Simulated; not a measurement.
## Run report: NaGeBr5, single-point calculation (part 1 of 2)

NaGeBr5 (Immm, 7 atoms in the cell), computed with DFT, r2SCAN+rVV10, plane waves, PAW, no spin polarisation.

The structure was built on a prototype by a generator; it need not be a known phase. The geometry comes from this level: r2scan-rvv10.

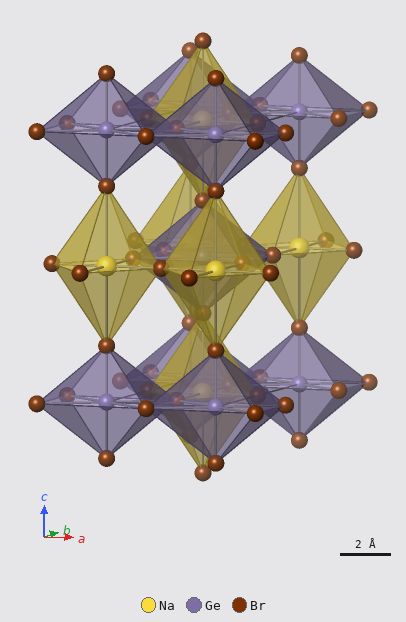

**Figure 1.** The input geometry (polyhedral view of the cell 2 times as large as that of the calculation, set on its symmetry axes, seen slightly off an axis; polyhedra are completed across the faces of the cell). An atom can appear more than once, as a periodic image.

**Input**
```yaml
crystal:
  lattice:
    - [-2.3896822198, 4.5554184648, 5.5623682541]
    - [2.3896822198, -4.5554184648, 5.5623682541]
    - [2.3896822198, 4.5554184648, -5.5623682541]
  atoms:
    - { symbol: Na, position: [0.5, 0.5, 0.0] }
    - { symbol: Ge, position: [0.0, 0.0, 0.0] }
    - { symbol: Br, position: [0.8185863564, 0.5, 0.3185863564] }
    - { symbol: Br, position: [0.1814136436, 0.5, 0.6814136436] }
    - { symbol: Br, position: [0.2067150857, 0.2067150857, 0.0] }
    - { symbol: Br, position: [0.7932849143, 0.7932849143, 0.0] }
    - { symbol: Br, position: [0.5, 0.0, 0.5] }
kpoints:
  mp_grid: { grid: [8, 8, 8] }
  band_path:
    path:
      - [0.0, 0.0, 0.0]
      - [0.5, 0.5, -0.5]
      - [0.2961424699, 0.7038575301, -0.2961424699]
      - [-0.2961424699, 0.2961424699, 0.2961424699]
      - [0.4176783875, -0.4176783875, 0.4176783875]
      - [0.5823216125, 0.4176783875, -0.4176783875]
      - [0.0, 0.5, 0.0]
      - [0.25, 0.25, 0.25]
      - [0.5, 0.0, 0.0]
    npoints: 1
hamiltonian:
  xc: r2scan
  dispersion: rvv10
scf:
  occupations: { method: fermi_dirac, width: 0.03 }
  n_extra_bands: 5
output:
  forces: true
  stress: true
  eigenvalues: true
  write_density: true
  write_potential: true
  elf: true
  volumetric_format: npy
```

Run on 4 threads of Arm Neoverse V2, 24 GiB of memory available, shared host.

Run as:
```bash
dft run input.yaml --threads 4 --pin off --max-ram 4608MiB --backend cpu --events-out ev --progress --plain --runs-dir out
```

**What the program printed**
```
scf.n_extra_bands = 5 over 29 filled bands (N_el = 58.0): the run solves 34 bands
Engine: dft, aarch64-unknown-linux-gnu
Pseudopotentials: kind: paw
Pseudopotential: Na, paw, valence charge 9, recommended cutoff 500 eV (meta_gga), Na.paw
Pseudopotential: Ge, paw, valence charge 14, recommended cutoff 500 eV (meta_gga), Ge.paw
Pseudopotential: Br, paw, valence charge 7, recommended cutoff 500 eV (meta_gga), Br.paw
Functional definition: r2SCAN+rVV10
  parameter k0 = 0.174
  parameter k1 = 0.065
  parameter a1 = 4.9479
  exchange = r2scan_x(k0 = k0, k1 = k1, a1 = a1)
  correlation = r2scan_c + rvv10(11.95, 0.0093)
Crystal: 7 atoms, lattice volume = 242.208 Å³
Basis set: ecut = 500 eV, 6169 PW (Γ), exchange–correlation on 256×256×256 points (64 copies of the dense FFT grid, shifted against one another)
Bands: 34, of which v1, the nominal top of the filled ones, is band 29 counted from 1 (28 counted from 0)
Symmetry: 8 space group operations
Space group: Immm (ITA 71), of the structure as read, at distance tolerance 6.2e-5 Å
k-points: 95 of 512
Non-local potential: Na, projectors of the file, l = 0: 3, l = 1: 2, l = 2: 1
Non-local potential: Ge, projectors of the file, l = 0: 2, l = 1: 2, l = 2: 3, l = 3: 1
Non-local potential: Br, projectors of the file, l = 0: 2, l = 1: 2, l = 2: 2
PAW form: soft (Blöchl's): semilocal exchange-correlation on the pseudo side does not see the compensation charge
rVV10 density: all electrons in the spheres
PAW frozen core: Na, regenerated for the run's functional (the file was generated under x = pbe(κ = 0.804, μ = 0.2195149727645171), c = pbe(β = 0.06672455060314922))
PAW frozen core: Ge, regenerated for the run's functional (the file was generated under x = pbe(κ = 0.804, μ = 0.2195149727645171), c = pbe(β = 0.06672455060314922))
PAW frozen core: Br, regenerated for the run's functional (the file was generated under x = pbe(κ = 0.804, μ = 0.2195149727645171), c = pbe(β = 0.06672455060314922))
PAW one-centre angular grid: Na, 302 points (default); XC on 339 of its mesh's 2595 points in the sphere
PAW one-centre angular grid: Ge, 590 points (default); XC on 160 Gauss nodes
PAW one-centre angular grid: Br, 302 points (default); XC on 160 Gauss nodes
Initial density: superposition of atomic densities (neutral atoms: chi_scale 0, normalization atom), corrected by the library's trained network
Initial wavefunctions: pseudopotential atomic-orbital guess
Functional: x = r2scan, c = r2scan + rvv10(b = 11.95, C = 0.0093); τ floored in thin density (d = 2e-4 eV/Å³)
SCF iter   1: F=—  HF=-19750.580412 eV  |F-HF|=—  |Δ(HF+E_count)|=         —  Δρ=6.00e-3  dr2=1.57e-1  dr2_τ=2.80e-2  ethr=1.77e-3  ⟨swp⟩=8.5  Hψ=15487  notcnv=0
preconditioner: auto → Resta (q_TF=auto, 2.150 Å⁻¹)  ε∞=3.4  [insulator: Δε(μ)=0.282 eV  Ē_g=9.645 eV  σ=0.030 eV  W_gap=0.96  n_scr=48 (ndim 8)  ℏωp=15.1 eV  f_vac=0.159  D(μ)=0.01/eV (n_scr^D=0)  ε∞_Penn≈3.4]
SCF iter   2: F=—  HF=-19750.583076 eV  |F-HF|=—  |Δ(HF+E_count)|=   2.66e-3  Δρ=2.31e-3  dr2=1.00e-2  dr2_τ=1.37e-3  ethr=2.71e-4  ⟨swp⟩=3.4  Hψ=6460  notcnv=0  defer=33
SCF iter   3: F=—  HF=-19750.582641 eV  |F-HF|=—  |Δ(HF+E_count)|=   4.35e-4  Δρ=9.12e-4  dr2=2.18e-3  dr2_τ=8.85e-5  ethr=1.72e-5  ⟨swp⟩=2.4  Hψ=5710  notcnv=0  defer=33
SCF iter   4: F=—  HF=-19750.582701 eV  |F-HF|=—  |Δ(HF+E_count)|=   6.02e-5  Δρ=2.28e-4  dr2=1.69e-4  dr2_τ=5.64e-6  ethr=3.75e-6  ⟨swp⟩=2.2  Hψ=5683  notcnv=0  defer=33
SCF iter   5: F=—  HF=-19750.582721 eV  |F-HF|=—  |Δ(HF+E_count)|=   2.01e-5  Δρ=8.94e-5  dr2=2.88e-5  dr2_τ=9.03e-7  ethr=2.91e-7  ⟨swp⟩=2.0  Hψ=4977  notcnv=0  defer=33
SCF iter   6: F=—  HF=-19750.582881 eV  |F-HF|=—  |Δ(HF+E_count)|=   1.59e-4  Δρ=2.88e-5  dr2=3.82e-6  dr2_τ=2.19e-7  ethr=4.97e-8  ⟨swp⟩=2.0  Hψ=5858  notcnv=0  defer=33
SCF iter   7: F=—  HF=-19750.582882 eV  |F-HF|=—  |Δ(HF+E_count)|=   1.32e-6  Δρ=7.48e-6  dr2=2.16e-7  dr2_τ=4.49e-9  ethr=6.58e-9  ⟨swp⟩=2.0  Hψ=5858  notcnv=0  defer=33
SCF iter   8: F=-19750.582882 eV  HF=-19750.582882 eV  |F-HF|=8.01e-9  |Δ(HF+E_count)|=   1.35e-7  Δρ=2.70e-6  dr2=3.19e-8  dr2_τ=1.08e-9  ethr=1.72e-10  ⟨swp⟩=13.6  Hψ=25419  notcnv=0
SCF 1 converged in 8 iterations: F = -19750.582882 eV  dr2 = 3.19e-8
  greatest PAW one-centre occupation: 1.000 electrons in one spin orbital (limit 2), on the Na atom at site 0 (counted from 0), in its partial waves of l = 0
NSCF: frozen V_eff on 9 k-points
SCF converged after 8 iterations
Free energy (F): -19750.582882 eV
Harris-Foulkes:  -19750.582882 eV  (|F-HF|=8.01e-9)
Internal energy: -19750.582122 eV  (E = F + TS)
E sigma→0 (E₀):  -19750.582502 eV
Entropy (-TS):   -0.000760 eV (-0.109 meV/atom)
Fermi energy:    0.857947 eV
--- Per-component energies (eV) ---
  E_band       = -667.463006
  E_kinetic    = 896.058111
  E_local      = -6323.338631  (includes V_loc(G=0)·N_el)
  E_nonlocal   = 886.101091
  E_hartree    = 2478.248886
  E_xc         = -1345.493315
  E_vxc        = -687.678638  (∫ρ·V_xc dr)
  E_paw        = -13654.033880  (= ΣΔE_a)
  E_vpaw       = -432.900960  (= ΣTr[D̂ρ^β])
  E_aug_tail   = 0.000038  (compensation charges beyond the density's cutoff)
  E_vtau       = 37.797581  (kinetic-family band-sum trace: ∫τ·v_τ [+ j·A + Jᵃ·Aᵃ] dr)
  E_ewald      = -2686.221419
  E_core_change = -1.903002  (= ΣΔE_core)
  E_smearing   = -0.000760  (= −TS)
  E_closure    = -0.000000  (closes the sum)
  Σ components = -19750.582882   (vs F -19750.582882, Δ=0.00e0)
--- Forces (eV/Å), atoms counted from 1 ---
  atom   1  Na     0.00000000    -0.00000000     0.00000000
  atom   2  Ge     0.00000000     0.00000000    -0.00000000
  atom   3  Br     0.00000000     0.00105109     0.00000000
  atom   4  Br    -0.00000000    -0.00105109     0.00000000
  atom   5  Br    -0.00000000     0.00000000    -0.00267155
  atom   6  Br     0.00000000    -0.00000000     0.00267155
  atom   7  Br     0.00000000     0.00000000     0.00000000
  max |Σ_I F_I| component: 4.34e-19 eV/Å
--- Stress (GPa, compression-positive) ---
       -0.009776       0.000000       0.000000
        0.000000      -0.016870      -0.000000
        0.000000      -0.000000      -0.021531
  P = ⅓ Tr σ = -0.0161 GPa (-0.161 kbar)
--- Band table (eV; the first three rows and the last of 95) ---
  k-point 0: bands = ["-51.1247", "-25.5587", "-25.5497", "-25.5167", "-25.4816", "-25.4484", "-21.5950", "-21.5924", "-21.5468", "-14.7420", "-14.3551", "-13.3129", "-13.0886", "-12.3490", "-7.2181", "-3.9688", "-2.8820", "-1.7632", "-1.7241", "-1.5059", "-1.0425", "-0.9489", "-0.6746", "-0.5559", "-0.4167", "0.1458", "0.1712", "0.2660", "0.7407", "0.8075", "3.2144", "4.8535", "6.6400", "7.4146"]
  k-point 1: bands = ["-51.1247", "-25.5587", "-25.5498", "-25.5166", "-25.4815", "-25.4484", "-21.5964", "-21.5949", "-21.5467", "-14.7156", "-14.3532", "-13.3269", "-13.0847", "-12.3247", "-7.2952", "-3.9490", "-2.9021", "-1.9853", "-1.7090", "-1.4514", "-1.2490", "-0.9406", "-0.6922", "-0.3552", "-0.2947", "-0.0756", "0.1589", "0.2671", "0.6925", "1.0801", "3.3858", "4.7405", "6.8838", "7.3394"]
  k-point 2: bands = ["-51.1247", "-25.5586", "-25.5501", "-25.5163", "-25.4815", "-25.4484", "-21.6059", "-21.5947", "-21.5465", "-14.6482", "-14.3484", "-13.3665", "-13.0701", "-12.2692", "-7.4692", "-3.8995", "-2.9487", "-2.4449", "-1.6638", "-1.4725", "-1.2303", "-0.8860", "-0.7131", "-0.6453", "-0.1877", "0.0517", "0.0604", "0.3374", "0.5791", "1.4000", "3.9598", "4.6780", "7.1881", "7.4551"]
  k-point 94: bands = ["-51.1247", "-25.5587", "-25.5497", "-25.5167", "-25.4816", "-25.4483", "-21.5950", "-21.5924", "-21.5468", "-14.7095", "-14.3660", "-13.3639", "-13.0912", "-12.3352", "-7.1510", "-3.9019", "-2.9332", "-1.7705", "-1.7449", "-1.3225", "-0.9972", "-0.9404", "-0.7418", "-0.7351", "-0.3683", "-0.1425", "-0.0499", "0.3133", "0.7276", "1.0606", "3.2190", "4.7901", "7.7844", "8.1289"]
```

**File bands.tsv**
```
# k_distance	band_0	band_1	band_2	band_3	band_4	band_5	band_6	band_7	band_8	band_9	band_10	band_11	band_12	band_13	band_14	band_15	band_16	band_17	band_18	band_19	band_20	band_21	band_22	band_23	band_24	band_25	band_26	band_27	band_28	band_29	band_30	band_31	band_32	band_33
# fermi_ev = 0.857947
# lock_threshold_ev = 1e-6
# [0, 0, 0] at k_distance = 0.000000
# [0.5, 0.5, -0.5] at k_distance = 0.564794
# [0.2961424699, 0.7038575301, -0.2961424699] at k_distance = 1.100796
# [-0.2961424699, 0.2961424699, 0.2961424699] at k_distance = 1.715506
# [0.4176783875, -0.4176783875, 0.4176783875] at k_distance = 2.684101
# [0.5823216125, 0.4176783875, -0.4176783875] at k_distance = 3.414132
# [0, 0.5, 0] at k_distance = 4.138504
# [0.25, 0.25, 0.25] at k_distance = 4.483324
# [0.5, 0, 0] at k_distance = 5.140648
# levels_relative_to = fermi_ev
# free_energy_ev = -19750.582882
# largest_residual_norms_ev = 3.402e-4 3.847e-4 1.389e-3 4.915e-4 4.030e-4 4.299e-4 5.863e-4 7.120e-4 6.220e-4 1.225e-3 8.399e-4 2.152e-3 2.321e-3 2.409e-3 2.455e-3 1.913e-3 2.212e-3 1.799e-3 1.477e-3 1.129e-3 1.175e-3 1.164e-3 9.743e-4 8.263e-4 1.115e-3 1.602e-3 8.445e-4 8.102e-4 7.963e-4 2.234e-3 1.593e-3 9.213e-4 2.183e-3 2.570e-3
0.000000	-51.982604	-26.416652	-26.407637	-26.374676	-26.339498	-26.306302	-22.452901	-22.450314	-22.404731	-15.599953	-15.213085	-14.170817	-13.946546	-13.206945	-8.076060	-4.826762	-3.739945	-2.621100	-2.582062	-2.363812	-1.900431	-1.806884	-1.532535	-1.413866	-1.274694	-0.712106	-0.686753	-0.591984	-0.117221	-0.050407	2.356404	3.995522	5.782080	6.556603
0.564794	-51.982602	-26.416651	-26.407632	-26.374677	-26.339500	-26.306291	-22.452906	-22.450313	-22.404733	-15.567435	-15.223933	-14.221854	-13.949131	-13.193178	-8.008972	-4.759878	-3.791162	-2.628474	-2.602808	-2.180444	-1.855135	-1.798326	-1.599760	-1.593046	-1.226259	-1.000494	-0.907874	-0.544607	-0.130301	0.202629	2.361050	3.932140	6.926409	7.270983
1.100796	-51.982608	-26.416481	-26.408472	-26.373864	-26.339477	-26.306424	-22.475185	-22.452380	-22.404192	-15.410924	-15.202752	-14.299721	-13.892311	-13.069307	-8.502124	-4.682480	-3.820485	-3.744596	-2.767408	-2.391012	-2.040599	-1.649876	-1.494513	-1.134027	-1.098848	-1.059319	-0.920157	-0.519324	-0.383144	0.792855	3.750073	3.928161	6.219939	7.724532
1.715506	-51.982608	-26.416481	-26.408472	-26.373864	-26.339477	-26.306424	-22.475185	-22.452380	-22.404192	-15.410924	-15.202752	-14.299721	-13.892311	-13.069307	-8.502124	-4.682480	-3.820485	-3.744596	-2.767408	-2.391012	-2.040599	-1.649876	-1.494513	-1.134027	-1.098848	-1.059319	-0.920157	-0.519324	-0.383144	0.792855	3.750073	3.928161	6.219939	7.724532
```

Time and hardware: the r2SCAN+rVV10 single point behind this (7 atoms in its input) took 38 s on 4 threads of Arm Neoverse V2. The machine was shared with other jobs. The program was a development build.
